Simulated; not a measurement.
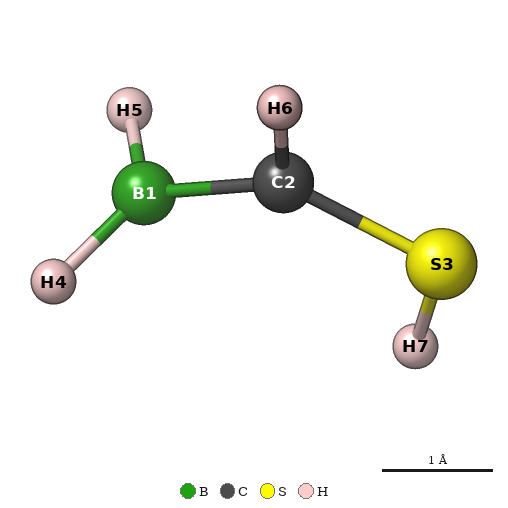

Atoms carry their numbers in the input. Charge +1, singlet. The geometry was computed by an optimisation with PBE0-D4/def2-TZVP. No frequency run is at hand to confirm it as a minimum.

**Describe the coordination of atom 2.**

C2 has 3 neighbours (B1 at 1.53, S3 at 1.63, H6 at 1.10 Å); the arrangement is trigonal planar.

**Describe the coordination of atom 1.**

B1 has 3 neighbours (C2 at 1.53, H4 at 1.19, H5 at 1.19 Å); the arrangement is trigonal planar.

**Describe the coordination of atom 3.**

S3 has 2 neighbours (C2 at 1.63, H7 at 1.36 Å); the arrangement is bent.

Cost: the PBE0-D4/def2-TZVP relaxation behind this (7 atoms in its input) took 19 s on 2 threads of Arm Neoverse V2. The host was shared, so the time is rough. The program was a development build.
